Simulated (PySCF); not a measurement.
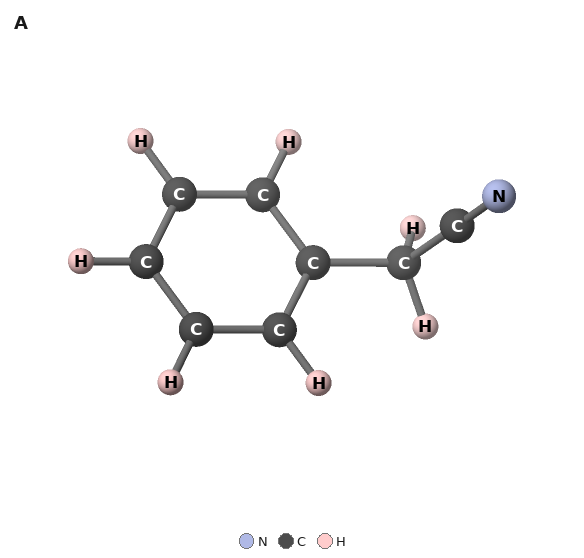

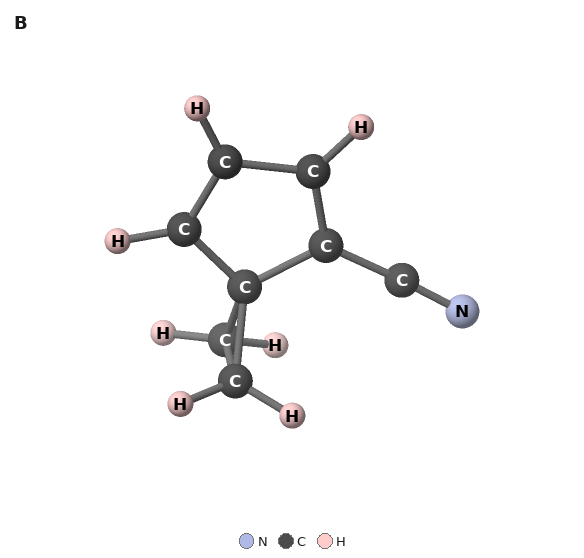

2 stationary structures of one formula. Geometries: PBE0-D3(BJ)/def2-SVP. Electronic energies: PBE0-D3(BJ)/def2-SVP (PySCF 2.14.0), without zero-point energy. No frequency run is at hand to confirm each as a minimum. Each is one conformer, not always the lowest.

Question: Rank them by energy, lowest first.

Answer: A is lowest; B lies 137.8 kJ/mol above it. A is `N#CCc1ccccc1`, B is `N#CC1=CC=CC12CC2`.

Cost: of two timed runs behind this (PBE0-D3(BJ)/def2-SVP geometry optimisation; inputs of 16 atoms), the shorter took 55 s of wall time and the longer 2.1 min, on one thread (processor not recorded).
